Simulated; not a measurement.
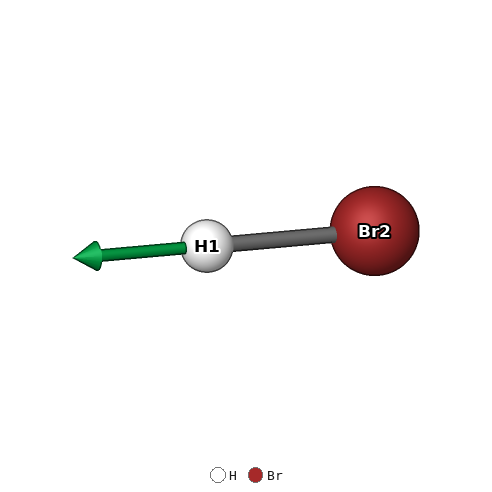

The arrows show one normal mode. Harmonic vibrations computed with RKS PBE0-D4/def2-TZVP at a stationary point of the same level.

**Describe the motion.**

Mostly Br–H stretching.

**Estimate its harmonic wavenumber.**

2668 cm⁻¹; it is mode 1 of 1 counted from the lowest.

The PBE0-D4/def2-TZVP vibrational analysis behind this (2 atoms in its input) took 1.4 s of wall time on 8 threads of Arm Neoverse V2. The host was shared, and the program was a development build.
